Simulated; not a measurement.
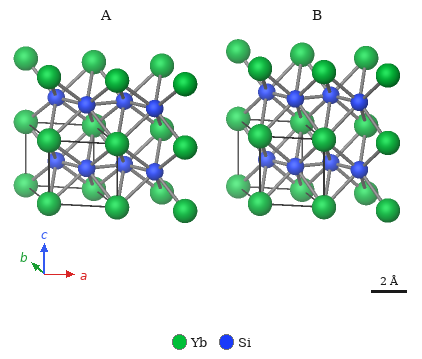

Two geometries of crystalline YbSi2 (a generated structure, set up in P6/mmm) (coarse preliminary run), drawn at one scale. One is the start of a relaxation, the other its converged end. A ball-and-stick model of the cell of the calculation, repeated 2 × 1 × 2 with one cell outlined, seen from a free direction.

Computed with DFT PBEsol, scalar-relativistic, plane waves, PAW. (plane-wave cutoff 420 eV; k-point mesh 6 × 6 × 6; occupations gaussian; smearing width 0.1 eV; no spin polarisation; cell and atoms relaxed; force threshold 0.05 eV/Å; at most 80 steps)

Which one is relaxed?

Answer. Structure A is the relaxed one. No atom moves by more than 0.005 Å relative to the cell. The drawn cell changes as follows: a = b 3.768 → 4.009 Å (+6.4 %), c 4.079 → 3.828 Å (−6.2 %); the volume changes by +6.2 %. Near-neighbour distances that change, for instance: Si–Si 2.175 → 2.314 Å, Si–Yb 2.982 → 3.003 Å. The space group stays P6/mmm (No. 191). The energy falls by 0.398 eV per cell of the calculation in 3 accepted moves (4 points after the start). All forces vanish by symmetry, so only the cell relaxes. The pressure goes from 12.22 to −0.16 GPa. The SCF was repeated once at an unchanged geometry on a basis and grid sized afresh for the cell, which shifted the energy by 2.1 meV per cell of the calculation at most.

Limits of the set-up: 4f states are treated without a Hubbard U.

The PBEsol cell relaxation behind this (3 atoms in its input) needed 7.6 s on 2 threads of Arm Neoverse V1, with a peak memory of 0.35 GiB. Command: `dft run input.yaml --threads 2 --pin off --max-ram 5632MiB --backend cpu --events-out ev --progress --plain --runs-dir out`. The host was shared, and the program was a development build.
